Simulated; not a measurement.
```xyz
13

Al    0.1479   -0.0869   -0.1864
H     1.6687    0.2626   -0.8627
C     0.2893   -1.0019    1.5322
C    -1.1991   -0.3385   -1.5751
H     1.3149    1.3713   -0.5082
S     0.3152    2.3434    0.1740
H     1.1517   -0.6635    2.1134
H    -0.6073   -0.8332    2.1377
H     0.3914   -2.0834    1.3988
H    -1.1509   -1.3473   -1.9977
H    -2.2072   -0.2014   -1.1705
H    -1.0744    0.3678   -2.4009
H     0.9597    2.2108    1.3454
```

A transition-state structure; geometry: PBE0-D4/def2-TZVP.

Level of theory: RKS PBE0-D4/def2-TZVPP.

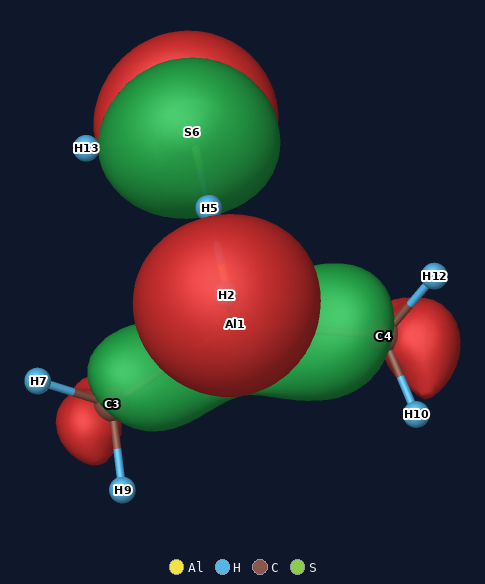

C$_{2}$H$_{9}$AlS. The HOMO at ±0.1 Å⁻³ᐟ² (green and red are the two phases), seen at a tilt.

### What is the character of this orbital?

Its weight (Hirshfeld) is mainly on S6 (about 35 %), H2 (about 25 %), Al1 (about 15 %) and C4 (about 10 %). Its energy is −7.51 eV.

The PBE0-D4/def2-TZVPP run behind this (13 atoms in its input) needed 3.6 s of wall time on 4 threads of Arm Neoverse V1. Launch command: `dft run in.yaml --threads 4 --pin off --events-out ev --progress --plain --max-ram 9574MiB`. The host was shared, and the program was a development build.
